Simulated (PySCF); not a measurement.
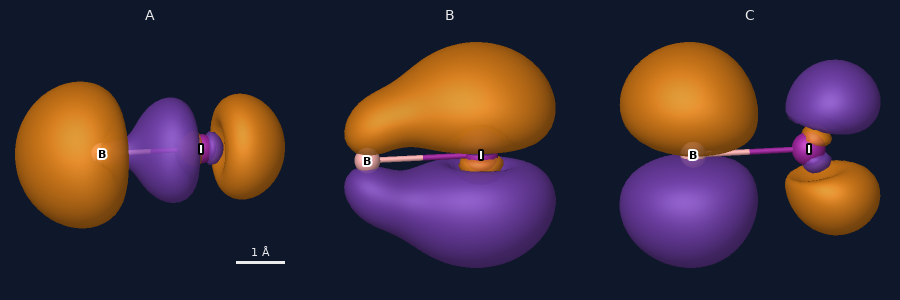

Figure 1: BI. Three frontier orbitals, each drawn at the value that holds 80 % of its norm (orange and purple are the two phases), in no order; of a degenerate pair one member is drawn.

Core potentials replace the inner electrons of I.

The calculation used PBE0/def2-SVPD, non-relativistic Hamiltonian with scalar-relativistic core potentials where named, at a bond length of 2.140 Å in PySCF.

> Name the orbitals and rank them from lowest to highest energy.

Orbital B: π, occupied, −8.79 eV; mainly on I (90 %).
Orbital A: σ, occupied, −7.25 eV; mainly on B (75 %).
Orbital C: π, empty, −2.44 eV; mainly on B (80 %).
